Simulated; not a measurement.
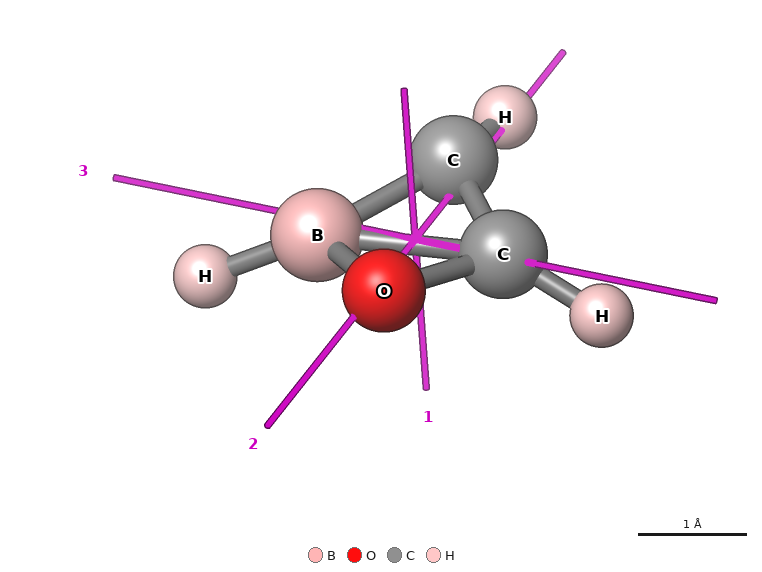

The three principal axes of inertia are drawn and numbered. Atoms fade into the background with distance from the viewer. Computed geometry: PBE0-D4/def2-TZVP optimisation. No frequency run is at hand to confirm it as a minimum. Masses are those of the most abundant isotopes; constants are for the rigid equilibrium geometry.

Which line is the a axis (least moment of inertia), which b and which c?

a is line 2, b is line 3, c is line 1; the moments are 26.7, 39.3, 63.4 u Å².

Classify the rotor and give the rotational constants (GHz).

An asymmetric top (C1): A = 18.9, B = 12.9, C = 7.97 GHz. Ray's parameter κ is −0.10, midway between the limits.

The PBE0-D4/def2-TZVP run behind this (7 atoms in its input) took 22 s (wall time) on 2 threads of Intel Xeon Platinum 8259CL. The host was shared with other jobs. The program was a development build.
